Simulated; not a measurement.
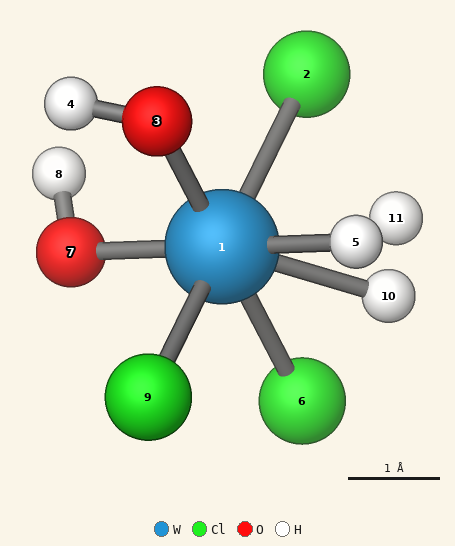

**Figure 1.** The input geometry (ball-and-stick view, seen at a tilt; atoms are numbered from 1 in the order of the input). Sticks mark near contacts.

WH$_{5}$Cl$_{3}$O$_{2}$: geometry relaxation (part 1 of 2)

The run: geometry relaxation of WH$_{5}$Cl$_{3}$O$_{2}$. Method and program: RKS BLYP-D4/def2-SVP.

The input holds or restrains some coordinates. It belongs to a series of runs on one base structure; here: pulled along the bonds that form and break, towards end A. Figures and captions count atoms from 1; the log counts them from 0 in places.

The input:
```yaml
crystal:
  periodic: [false, false, false]
  atoms:
    - { symbol: W, position_ang: [0.0, 0.0, 0.0] }
    - { symbol: Cl, position_ang: [0.0, 0.0, 2.74] }
    - { symbol: O, position_ang: [1.94, 0.0, 0.0] }
    - { symbol: H, position_ang: [2.2771, -0.9519, -0.0197] }
    - { symbol: H, position_ang: [0.0, 1.72, 0.0] }
    - { symbol: Cl, position_ang: [-2.39, 0.0, 0.0] }
    - { symbol: O, position_ang: [0.0, -1.94, 0.0] }
    - { symbol: H, position_ang: [0.3816, -2.2771, 0.8723] }
    - { symbol: Cl, position_ang: [0.0, 0.0, -2.39] }
    - { symbol: H, position_ang: [-1.44, 1.2653, 0.637] }
    - { symbol: H, position_ang: [-1.2084, 1.0618, 1.6422] }
basis:
  gaussian: { orbitals: def2-SVP }
hamiltonian:
  xc: blyp
  dispersion: d4
relax:
  f_tol: 0.15
  max_steps: 25
  restrain:
    - { distance: [0, 9], at: 2.92, k: 30.0 }
    - { distance: [10, 1], at: 2.57, k: 30.0 }
    - { distance: [0, 1], at: 2.39, k: 30.0 }
    - { distance: [10, 9], at: 0.66, k: 30.0 }
```

Machine: 4 threads of Arm Neoverse V1, 24 GiB of memory available, shared host.

Command:
```bash
dft run input.yaml --threads 4 --pin off --max-ram 5120MiB --backend cpu --events-out ev --progress --plain --runs-dir out
```

Output:
```
The last accepted step is kept in [file] (removed where the run ends without a failure and the disk answers)
Engine: dft, aarch64-unknown-linux-gnu
Functional definition: BLYP
  parameter beta = 0.0042
  parameter a = 0.04918
  parameter b = 0.132
  parameter c = 0.2533
  parameter d = 0.349
  exchange = b88_x(beta = beta)
  correlation = lyp_c(a = a, b = b, c = c, d = d)
1468 factors; their error is unknown
mean field evaluation 1: about -43536.5250 eV, gradient 9.0e1 eV
mean field evaluation 2: about -43186.0243 eV, gradient 3.3e2 eV
mean field evaluation 4: about -43536.9383 eV, gradient 7.1e1 eV
mean field evaluation 8: about -43552.7069 eV, gradient 4.5e0 eV
mean field evaluation 16: about -43552.6769 eV, gradient 1.5e-1 eV
mean field evaluation 32: about -43550.8272 eV, gradient 8.2e0 eV
mean field -43552.67692417 eV, -1600.5313558984 hartree, gradient 3.4e-5 eV, S^2 0.000000; 2 other end points of the search recorded, 0 dependent functions left out
the calculation of the forces begins
reference -43552.67736723 eV, -1600.5313721808 hartree; 43, 43 occupied and 96, 96 virtual orbitals, 1468 factors
relax step   1: F+E_penalty+E_count = -43553.55155096 eV  Δ(F+E_penalty+E_count) = +0.000e0 eV  max|allowed force component| = 2.484e0 eV/Å  E_restraint = 22.09823712 eV  max|allowed force component, restraints' pulls added| = 2.311e1 eV/Å  Δτ_max = 0.0000 Å  (76 SCF iters, accepted)
  distance W 0 - H 9 = 2.0200 Å
  distance H 10 - Cl 1 = 1.9475 Å
  distance W 0 - Cl 1 = 2.7400 Å
  distance H 10 - H 9 = 1.0514 Å
these checks for a lower state are left out or cut short: starts, cluster_reference, orbital_swaps, neighbouring_geometries, increment
1468 factors; their error is unknown
mean field -43552.84420541 eV, -1600.5375033709 hartree, gradient 7.0e-5 eV, S^2 0.000000; 0 other end points of the search recorded, 0 dependent functions left out
[... from here on the field's lines of each further geometry are left out, up to the last ...]
relax step   2: F+E_penalty+E_count = -43553.68134968 eV  Δ(F+E_penalty+E_count) = -1.298e-1 eV  max|allowed force component| = 3.668e0 eV/Å  E_restraint = 9.84274847 eV  max|allowed force component, restraints' pulls added| = 1.204e1 eV/Å  Δτ_max = 0.1948 Å  (58 SCF iters, accepted)
relax step   3: F+E_penalty+E_count = -43553.98146049 eV  Δ(F+E_penalty+E_count) = -3.001e-1 eV  max|allowed force component| = 3.485e0 eV/Å  E_restraint = 2.77074850 eV  max|allowed force component, restraints' pulls added| = 7.482e0 eV/Å  Δτ_max = 0.1948 Å  (54 SCF iters, accepted)
relax step   4: F+E_penalty+E_count = -43554.59132028 eV  Δ(F+E_penalty+E_count) = -6.099e-1 eV  max|allowed force component| = 3.558e0 eV/Å  E_restraint = 0.27083248 eV  max|allowed force component, restraints' pulls added| = 3.894e0 eV/Å  Δτ_max = 0.1949 Å  (50 SCF iters, accepted)
relax step   5: F+E_penalty+E_count = -43555.48678693 eV  Δ(F+E_penalty+E_count) = -8.955e-1 eV  max|allowed force component| = 2.900e0 eV/Å  E_restraint = 0.02099828 eV  max|allowed force component, restraints' pulls added| = 2.392e0 eV/Å  Δτ_max = 0.1948 Å  (50 SCF iters, accepted)
relax step   6: F+E_penalty+E_count = -43555.95877850 eV  Δ(F+E_penalty+E_count) = -4.720e-1 eV  max|allowed force component| = 2.147e0 eV/Å  E_restraint = 0.05581270 eV  max|allowed force component, restraints' pulls added| = 1.569e0 eV/Å  Δτ_max = 0.2000 Å  (43 SCF iters, accepted)
relax step   7: F+E_penalty+E_count = -43556.33097603 eV  Δ(F+E_penalty+E_count) = -3.722e-1 eV  max|allowed force component| = 6.521e-1 eV/Å  E_restraint = 0.19210269 eV  max|allowed force component, restraints' pulls added| = 3.383e0 eV/Å  Δτ_max = 0.1951 Å  (41 SCF iters, accepted)
relax step   8: F+E_penalty+E_count = -43556.58481462 eV  Δ(F+E_penalty+E_count) = -2.538e-1 eV  max|allowed force component| = 2.007e0 eV/Å  E_restraint = 0.09170669 eV  max|allowed force component, restraints' pulls added| = 1.456e0 eV/Å  Δτ_max = 0.1947 Å  (48 SCF iters, accepted)
relax step   9: F+E_penalty+E_count = -43556.85550239 eV  Δ(F+E_penalty+E_count) = -2.707e-1 eV  max|allowed force component| = 1.912e0 eV/Å  E_restraint = 0.07287140 eV  max|allowed force component, restraints' pulls added| = 1.417e0 eV/Å  Δτ_max = 0.2000 Å  (41 SCF iters, accepted)
relax step  10: F+E_penalty+E_count = -43557.13758617 eV  Δ(F+E_penalty+E_count) = -2.821e-1 eV  max|allowed force component| = 1.811e0 eV/Å  E_restraint = 0.06609218 eV  max|allowed force component, restraints' pulls added| = 8.178e-1 eV/Å  Δτ_max = 0.2000 Å  (41 SCF iters, accepted)
relax step  11: F+E_penalty+E_count = -43557.24805928 eV  Δ(F+E_penalty+E_count) = -1.105e-1 eV  max|allowed force component| = 1.721e0 eV/Å  E_restraint = 0.06610931 eV  max|allowed force component, restraints' pulls added| = 3.912e-1 eV/Å  Δτ_max = 0.2000 Å  (41 SCF iters, accepted)
relax step  12: F+E_penalty+E_count = -43557.30919087 eV  Δ(F+E_penalty+E_count) = -6.113e-2 eV  max|allowed force component| = 1.687e0 eV/Å  E_restraint = 0.06435992 eV  max|allowed force component, restraints' pulls added| = 4.534e-1 eV/Å  Δτ_max = 0.2000 Å  (41 SCF iters, accepted)
relax step  13: F+E_penalty+E_count = -43557.37726314 eV  Δ(F+E_penalty+E_count) = -6.807e-2 eV  max|allowed force component| = 1.725e0 eV/Å  E_restraint = 0.06449680 eV  max|allowed force component, restraints' pulls added| = 4.459e-1 eV/Å  Δτ_max = 0.2000 Å  (41 SCF iters, accepted)
relax step  14: F+E_penalty+E_count = -43557.39563861 eV  Δ(F+E_penalty+E_count) = -1.838e-2 eV  max|allowed force component| = 1.662e0 eV/Å  E_restraint = 0.06703177 eV  max|allowed force component, restraints' pulls added| = 1.469e0 eV/Å  Δτ_max = 0.1951 Å  (41 SCF iters, accepted)
relax step  15: F+E_penalty+E_count = -43557.44673505 eV  Δ(F+E_penalty+E_count) = -5.110e-2 eV  max|allowed force component| = 1.750e0 eV/Å  E_restraint = 0.06168086 eV  max|allowed force component, restraints' pulls added| = 3.435e-1 eV/Å  Δτ_max = 0.1996 Å  (40 SCF iters, accepted)
relax step  16: F+E_penalty+E_count = -43557.44218986 eV  Δ(F+E_penalty+E_count) = +4.545e-3 eV  max|allowed force component| = 1.750e0 eV/Å  E_restraint = 0.06245902 eV  max|allowed force component, restraints' pulls added| = 5.483e-1 eV/Å  Δτ_max = 0.1919 Å  (40 SCF iters, rejected (line search))
the calculation of the forces begins
reference -43556.63521684 eV, -1600.6768204711 hartree; 43, 43 occupied and 96, 96 virtual orbitals, 1468 factors
relax step  17: F+E_penalty+E_count = -43557.46852347 eV  Δ(F+E_penalty+E_count) = -2.179e-2 eV  max|allowed force component| = 1.607e0 eV/Å  E_restraint = 0.06881570 eV  max|allowed force component, restraints' pulls added| = 1.260e-1 eV/Å  Δτ_max = 0.0959 Å  (35 SCF iters, accepted)
  distance W 0 - H 9 = 2.9427 Å
  distance H 10 - Cl 1 = 2.5817 Å
  distance W 0 - Cl 1 = 2.4012 Å
  distance H 10 - H 9 = 0.7217 Å
1468 factors; their error is unknown
mean field evaluation 192: about -43556.6348 eV, gradient 3.3e-4 eV
```

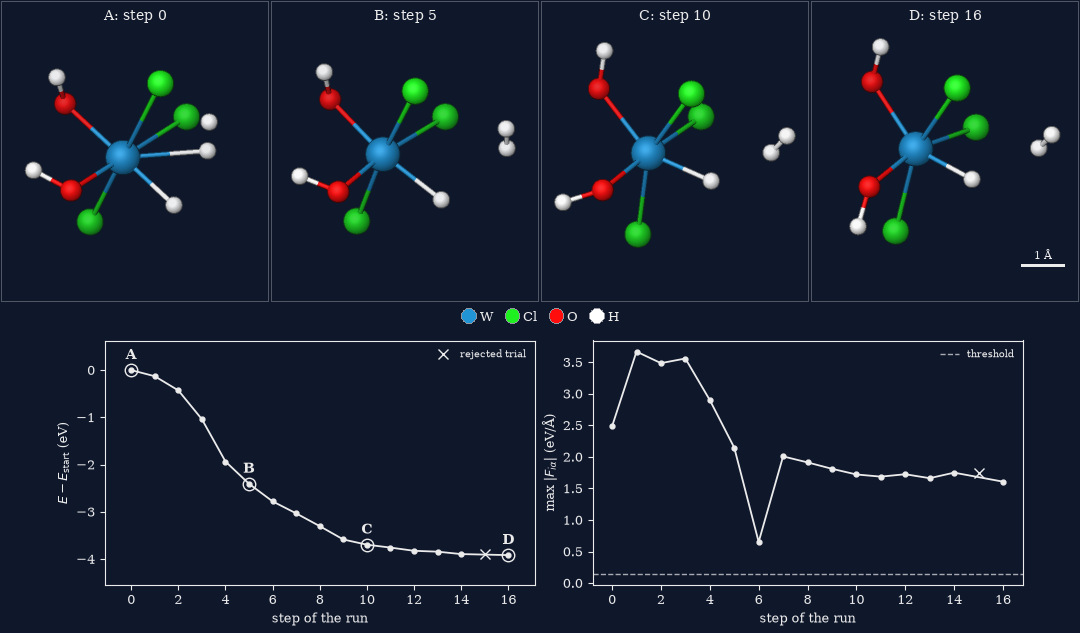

**Figure 2.** Frames of the restrained relaxation (ball-and-stick view, seen at a tilt) above the curves, on which the letters mark them (the first geometry is step 0 here and step 1 in the log).

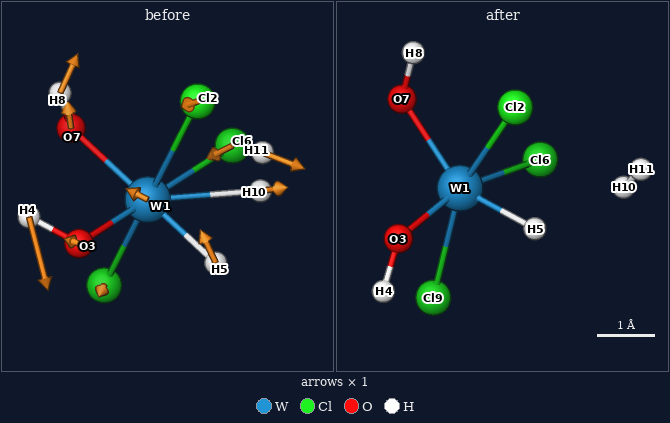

**Figure 3.** Before (left) and after (right) the restrained relaxation, at one scale (ball-and-stick view, seen at a tilt). The orange arrows give the displacements, at true length. H4 moves most after the best rigid fit: 1.38 Å. By element the largest moves are H 1.38 Å, Cl 0.63 Å, O 0.56 Å, W 0.47 Å. Distances before and after: W1–H10 2.020 → 2.943 Å, W1–Cl2 2.740 → 2.401 Å, H10–H11 1.051 → 0.722 Å, W1–Cl6 2.390 → 2.324 Å. New bonds form: H10–H11 (1.05 → 0.72 Å). Bonds break: W1–H10 (2.02 → 2.94 Å). Among the angles that change: H5–W1–O7 180.0° → 146.0°, O7–W1–Cl9 90.0° → 121.4°, Cl2–W1–H5 90.0° → 68.3°. After 16 geometry steps the energy has fallen by 3.917 eV. The largest force component goes from 2.5 to 1.6 eV/Å. The line search rejected the trial step at point 15 (counted from 0) and went back. (Atoms are counted from 1 in the order of the input.)

```
mean field -43556.63477788 eV, -1600.6768043397 hartree, gradient 1.4e-5 eV, S^2 0.000000; 1 other end points of the search recorded, 0 dependent functions left out
the calculation of the forces begins
reference -43556.63521684 eV, -1600.6768204711 hartree; 43, 43 occupied and 96, 96 virtual orbitals, 1468 factors
Total energy: -43557.46896243 eV, -1600.7074600564 hartree
Atom 0 at     0.094633    -0.458256    -0.093571 Å, force     0.408694    -0.579170    -0.570247 eV/Å
Atom 1 at    -0.107668    -0.255143     2.290407 Å, force     0.161973    -0.243194     0.371848 eV/Å
Atom 2 at     1.980111    -0.313942    -0.073197 Å, force    -0.033548    -0.037509     0.024580 eV/Å
Atom 3 at     2.558345     0.107711    -0.740043 Å, force     0.017040     0.029726    -0.010289 eV/Å
Atom 4 at     0.024903     1.154890     0.389427 Å, force    -0.011947     0.093413     0.001915 eV/Å
Atom 5 at    -2.158338    -0.253479    -0.627536 Å, force    -0.010928     0.010117     0.008583 eV/Å
Atom 6 at    -0.049597    -2.275678     0.450400 Å, force     0.018548     0.015999    -0.113789 eV/Å
Atom 7 at    -0.223609    -2.540145     1.381866 Å, force    -0.012493    -0.007522     0.073647 eV/Å
Atom 8 at     0.428787     0.129736    -2.376341 Å, force    -0.011803    -0.024920     0.030081 eV/Å
Atom 9 at    -1.506988     1.708693     1.089148 Å, force    -0.392415     0.117484    -1.423589 eV/Å
Atom 10 at    -1.480280     1.873713     1.791240 Å, force    -0.133121     0.625575     1.607260 eV/Å
Dipole moment:     0.358038    -0.160778     0.000897 e Å
```

Trajectory as extended XYZ (Å, eV, eV/Å), 17 frames, from step=1 to step=17:
```
11
Properties=species:S:1:pos:R:3:forces:R:3 step=1 energy=-43553.55155
W     0.0000    0.0000    0.0000   -1.3048   1.5402   0.6072
Cl    0.0000    0.0000    2.7400    0.1366  -0.2799  -0.8979
O     1.9400    0.0000    0.0000   -0.5190  -1.1655   0.5493
H     2.2771   -0.9519   -0.0197   -0.0011   1.1831  -0.1963
H     0.0000    1.7200    0.0000    0.9644   1.1014  -0.7075
Cl   -2.3900    0.0000    0.0000   -2.4845  -1.7806  -1.7726
O     0.0000   -1.9400    0.0000    1.3793  -1.0669   1.5593
H     0.3816   -2.2771    0.8723   -0.7310  -0.2191  -0.9217
Cl    0.0000    0.0000   -2.3900   -0.2050   0.1628   1.1154
H    -1.4400    1.2653    0.6370    1.5265   0.3288   2.0184
H    -1.2084    1.0618    1.6422    1.2385   0.1957  -1.3536
11
Properties=species:S:1:pos:R:3:forces:R:3 step=2 energy=-43553.68135
W     0.0868   -0.0764    0.0321   -2.4789   3.6678   1.4862
Cl    0.0759   -0.0684    2.7091    0.5446  -0.6643  -1.3423
O     1.9511   -0.0069    0.0062    0.6225  -0.8416   0.2452
H     2.2812   -0.9469   -0.0219    0.4596   0.7512  -0.0687
H     0.0109    1.7244   -0.0070    0.4095  -0.1265  -0.9517
Cl   -2.4030   -0.0131   -0.0146   -1.0312  -1.8426  -1.6537
O     0.0123   -1.9612    0.0079    0.4737  -1.9990   0.1014
H     0.3780   -2.2843    0.8718   -0.4722  -0.4100  -0.0853
Cl   -0.0013    0.0011   -2.3764    0.0319  -0.0898   1.1186
H    -1.5520    1.3720    0.7554    0.8328   0.6645   1.2392
H    -1.2797    1.1379    1.5191    0.6076   0.8903  -0.0888
```

The BLYP-D4/def2-SVP relaxation behind this (11 atoms in its input) took 49 s of wall time on 4 threads of Arm Neoverse V1. The machine was shared, so the time is rough. The program was a development build.
